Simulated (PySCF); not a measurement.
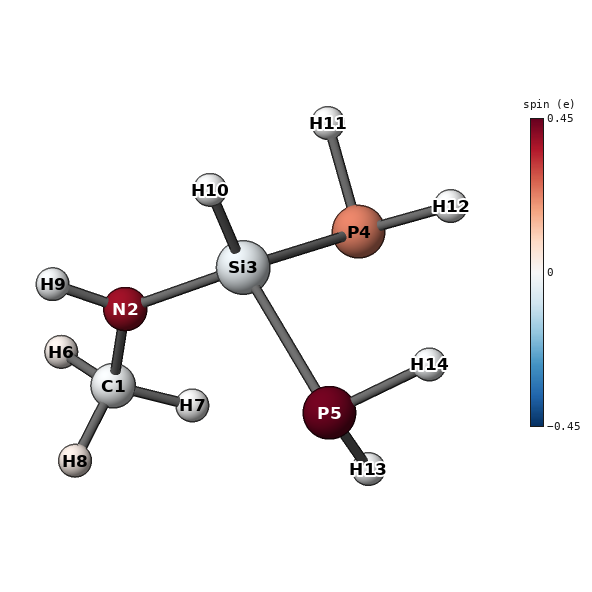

Atoms are coloured by their Mulliken spin populations. State: charge +1, doublet. The computed structure is the end point of a GFN2-xTB optimisation. No frequency run is at hand to confirm it as a minimum. Method: UKS B3LYP, pcH-1 on C H N P Si, non-relativistic (PySCF 2.14.0).

Give the Mulliken spin populations atom by atom.

| atom | value (e) |
| --- | --- |
| C1 | −0.01 |
| N2 | 0.38 |
| Si3 | −0.03 |
| P4 | 0.22 |
| P5 | 0.43 |
| H6 | 0.02 |
| H7 | 0.00 |
| H8 | 0.03 |
| H9 | −0.01 |
| H10 | −0.01 |
| H11 | 0.00 |
| H12 | −0.01 |
| H13 | −0.01 |
| H14 | −0.01 |

Mulliken values depend strongly on the basis set. The geometry is semi-empirical. Around P, Si such bond lengths and angles can be off by a tenth of an ångström or more and by several degrees, and values that hang on the shape move with them.

The PySCF run behind this (14 atoms in its input) took 2.3 min (wall time) on one thread of AMD EPYC, with a peak memory of 0.92 GiB. The host was shared, so the time is rough.
